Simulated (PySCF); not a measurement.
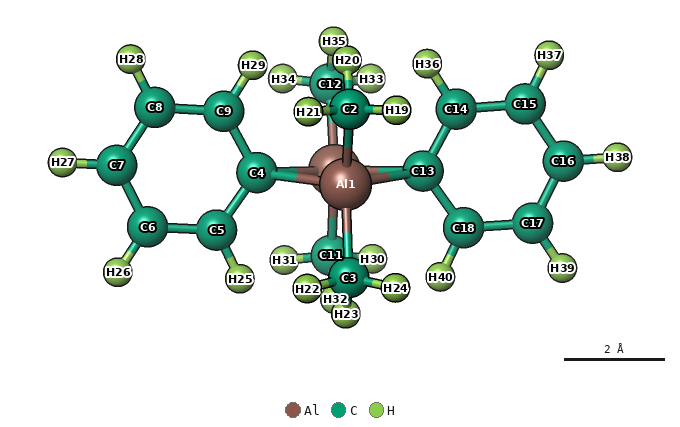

Fig. 1: The structure as given in the input (ball-and-stick view, seen on its broad side; atoms are numbered from 1 in the order of the input). Sticks mark near contacts. Bond lengths as drawn: Al–C 1.97 to 2.15 Å, C–C 1.39 to 1.41 Å and C–H 1.09 to 1.10 Å.

# Run report: C16H22Al2, NMR shielding calculation

- system: C16H22Al2
- method: GIAO PBE0/pcSseg-1 Al:pcSseg-2 NMR shielding, non-relativistic, gas phase (PySCF 2.14.0)

The geometry comes from this level: PBE0-D3(BJ)/def2-SVP. It belongs to a series of runs on one base structure; here: bridge Ph. Figures and captions count atoms from 1; the log counts them from 0 in places.

## Input file
```
{"job": {"kind": "nmr", "xc": "PBE0", "basis": {"default": "pcSseg-1", "Al": "pcSseg-2"}}, "charge": 0, "multiplicity": 1}
Al     0.577315     1.063209    -0.584152
C      1.947355     0.809915    -1.971040
C     -0.009593     2.844922     0.005596
C     -1.173046    -0.020248    -1.199007
C     -2.364756     0.738556    -1.156702
C     -3.310517     0.685901    -2.177371
C     -3.089805    -0.135331    -3.282307
C     -1.925781    -0.900236    -3.362596
C     -0.987931    -0.839663    -2.336212
Al    -0.664173    -0.951832     0.665817
C     -1.986897    -0.365671     1.997356
C     -0.299579    -2.847393     0.296097
C      1.205663    -0.020592     1.159864
C      2.342761    -0.837849     0.964286
C      3.375847    -0.899977     1.894582
C      3.302677    -0.138819     3.061577
C      2.198573     0.680723     3.292267
C      1.171247     0.735172     2.353782
H      2.901299     1.273539    -1.667738
H      2.156945    -0.248989    -2.194492
H      1.635090     1.285360    -2.916296
H     -0.424403     3.420652    -0.839082
H     -0.785585     2.813100     0.788577
H      0.837805     3.422729     0.411940
H     -2.555585     1.387531    -0.297739
H     -4.221609     1.285507    -2.112087
H     -3.829477    -0.180413    -4.085976
H     -1.751619    -1.545018    -4.227330
H     -0.083129    -1.448559    -2.418434
H     -1.736616    -0.757457     2.997881
H     -2.992924    -0.739483     1.741842
H     -2.061036     0.730887     2.087338
H      0.028219    -3.368857     1.211307
H     -1.207917    -3.356908    -0.067606
H      0.484802    -3.000711    -0.463286
H      2.419733    -1.443199     0.056666
H      4.240261    -1.542935     1.712281
H      4.111482    -0.185370     3.795535
H      2.139041     1.277783     4.205429
H      0.313361     1.383246     2.552342
```

The first line tells a small driver script what to run in PySCF; the rest is the geometry in Å.

Hardware: 2 CPU threads, shared host.

Command:
```bash
OMP_NUM_THREADS=2 python <driver script> task.json out
```

## What the program printed
```
coarse grid: 34264 points
cycle   1  E = -1106.5524984172  dE =  2.241e+00  |g| = 8.024e-01  |ddm| = 5.995e+00
cycle   2  E = -1106.4935799912  dE =  5.892e-02  |g| = 9.238e-01  |ddm| = 1.836e+00
cycle   3  E = -1106.7223361141  dE = -2.288e-01  |g| = 1.378e-01  |ddm| = 1.079e+00
cycle   4  E = -1106.7266110891  dE = -4.275e-03  |g| = 6.636e-02  |ddm| = 2.202e-01
cycle   5  E = -1106.7278228668  dE = -1.212e-03  |g| = 1.184e-02  |ddm| = 8.282e-02
cycle   6  E = -1106.7278576821  dE = -3.482e-05  |g| = 3.461e-03  |ddm| = 1.638e-02
cycle   7  E = -1106.7278605417  dE = -2.860e-06  |g| = 5.048e-04  |ddm| = 4.293e-03
final grid: 321296 points
cycle   8  E = -1106.8321833316  dE = -1.011e-04  |g| = 1.232e-02  |ddm| = 8.825e-02
cycle   9  E = -1106.8321745343  dE =  8.797e-06  |g| = 1.377e-02  |ddm| = 2.681e-02
cycle  10  E = -1106.8322234465  dE = -4.891e-05  |g| = 9.289e-04  |ddm| = 1.374e-02
cycle  11  E = -1106.8322235848  dE = -1.383e-07  |g| = 5.249e-04  |ddm| = 1.545e-03
cycle  12  E = -1106.8322236586  dE = -7.386e-08  |g| = 1.358e-04  |ddm| = 7.093e-04
cycle  13  E = -1106.8322236631  dE = -4.497e-09  |g| = 5.058e-05  |ddm| = 1.972e-04
cycle  14  E = -1106.8322236638  dE = -6.303e-10  |g| = 6.910e-06  |ddm| = 5.127e-05
```

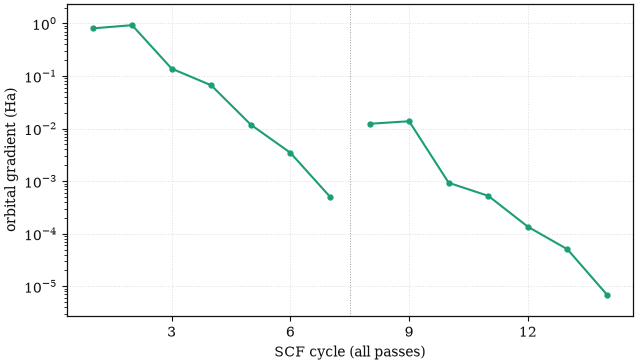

Fig. 2: Convergence of the self-consistent field: orbital gradient against the SCF cycle. The dotted line marks the change from a coarse to the final integration grid. The first 7 cycles use a coarse grid, the final grid takes over at cycle 8, and the field converges after 14 cycles in all.

```
converged SCF energy = -1106.8322236638

GIAO shielding tensors (ppm)
atom      isotropic    diamagn.    paramagn.     s11        s22        s33       span
  0 Al     410.784     803.319    -392.535    346.908    365.937    519.508    172.600
  1 C      189.459     255.457     -65.998    184.532    189.459    194.385      9.853
  2 C      190.201     256.202     -66.001    183.967    189.822    196.816     12.848
  3 C       46.794     266.001    -219.207    -31.484    -22.327    194.194    225.678
  4 C       23.301     253.294    -229.992   -105.055      4.778    170.181    275.236
  5 C       51.999     254.841    -202.842    -59.386     41.295    174.089    233.475
  6 C       43.590     257.149    -213.559    -66.113     21.994    174.888    241.001
  7 C       52.197     255.069    -202.872    -59.083     41.507    174.166    233.249
  8 C       22.594     253.891    -231.296   -105.564      4.403    168.944    274.508
  9 Al     410.861     803.346    -392.485    346.795    366.201    519.588    172.793
 10 C      190.140     256.208     -66.068    183.793    189.762    196.865     13.072
 11 C      189.351     255.509     -66.157    184.355    189.403    194.296      9.941
 12 C       46.927     266.006    -219.079    -31.393    -22.096    194.270    225.663
 13 C       22.556     253.893    -231.337   -105.589      4.309    168.948    274.537
 14 C       52.183     255.077    -202.893    -59.111     41.495    174.166    233.278
 15 C       43.568     257.145    -213.577    -66.127     21.939    174.892    241.019
 16 C       51.983     254.833    -202.850    -59.417     41.279    174.088    233.505
 17 C       23.257     253.295    -230.039   -105.142      4.723    170.189    275.331
 18 H       32.146      31.768       0.378     27.495     29.921     39.022     11.526
 19 H       31.537      35.403      -3.865     28.304     29.722     36.585      8.281
 20 H       32.150      31.756       0.394     27.521     29.931     38.997     11.476
 21 H       31.995      32.118      -0.122     27.220     29.742     39.024     11.804
 22 H       31.235      36.132      -4.897     27.867     29.888     35.950      8.083
 23 H       31.993      32.105      -0.112     27.220     29.729     39.031     11.811
 24 H       22.791      37.014     -14.223     19.153     20.114     29.108      9.955
 25 H       23.711      29.903      -6.192     20.015     23.886     27.233      7.218
 26 H       23.604      27.562      -3.958     20.138     24.523     26.150      6.012
 27 H       23.712      30.131      -6.419     20.046     23.911     27.180      7.134
 28 H       22.739      37.134     -14.395     19.101     20.340     28.777      9.676
 29 H       31.992      32.106      -0.114     27.218     29.709     39.049     11.831
 30 H       31.993      32.146      -0.153     27.184     29.784     39.013     11.829
 31 H       31.230      36.143      -4.914     27.884     29.883     35.923      8.040
 32 H       32.146      31.751       0.395     27.525     29.870     39.043     11.519
 33 H       32.159      31.835       0.324     27.470     30.012     38.994     11.525
 34 H       31.539      35.465      -3.926     28.329     29.750     36.540      8.211
 35 H       22.734      37.123     -14.389     19.105     20.316     28.781      9.677
 36 H       23.709      30.135      -6.426     20.042     23.908     27.178      7.136
 37 H       23.602      27.566      -3.964     20.137     24.520     26.150      6.013
 38 H       23.709      29.905      -6.196     20.012     23.883     27.234      7.222
 39 H       22.786      37.003     -14.217     19.154     20.096     29.109      9.955
```

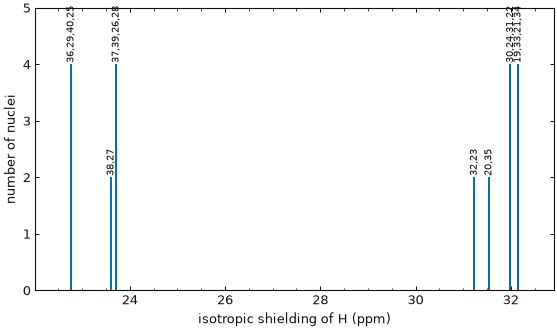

Fig. 3: Isotropic shieldings of the hydrogen nuclei in this fixed geometry, labelled by atom number; shielding grows to the right, so chemical shift grows to the left. The least shielded is H36 (22.7 ppm), the most shielded H34 (32.2 ppm).

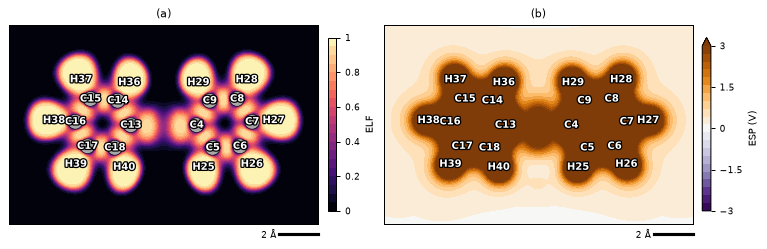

Fig. 4: (a) electron localisation function; (b) molecular electrostatic potential on the plane of atoms C14, C13 and C18. Grey discs, where drawn, cover atomic cores. Atoms in the plane: C and H. C–C (1.39 Å): the ELF peaks at about 0.95 between the atoms, as expected for localised, shared-pair bonding. The potential has no marked negative region in this plane.

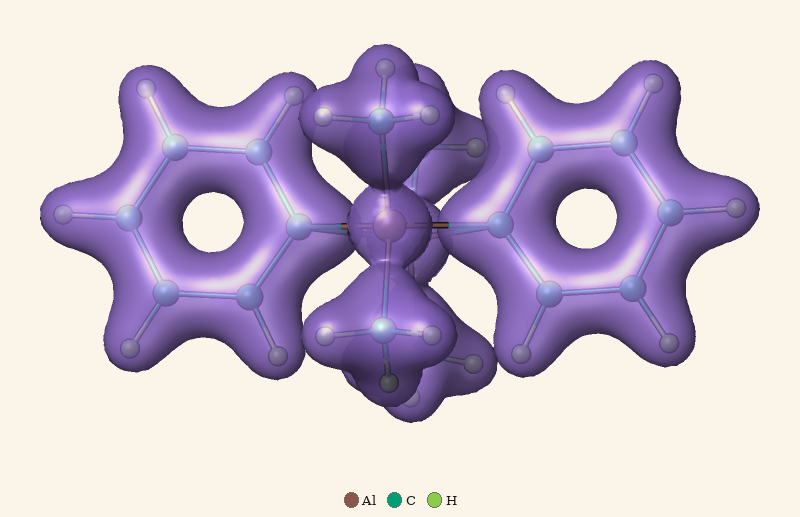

Fig. 5: Isosurface of the total electron density at 0.5 e/Å³ (purple), seen face on. At this value the surface falls into four separate pieces. It is pinched off along the C–Al (2.15 Å) contacts. On the grid the lowest density along these lines, outside the cores, is 2.1 e/Å³ (C–C, 1.39 Å), 0.63 e/Å³ (C–Al, 1.97 Å), 1.9 e/Å³ (C–H, 1.09 Å) and 0.37 e/Å³ (C–Al, 2.15 Å).

## Summary

```csv
quantity,value
outcome,converged
total energy,−1106.832224 hartree
HOMO,−7.17 eV
LUMO,−1.33 eV
dipole moment,0.36 D
"isotropic shielding, Al",410.8 to 410.9 ppm
"isotropic shielding, C",22.6 to 190.2 ppm
"isotropic shielding, H",22.7 to 32.2 ppm
wall time,3 min (CPU time 6.7 min)
peak memory,4.8 GiB
```

Hardware: 2 threads of Intel Xeon 6975P-C. The machine was shared with other jobs.
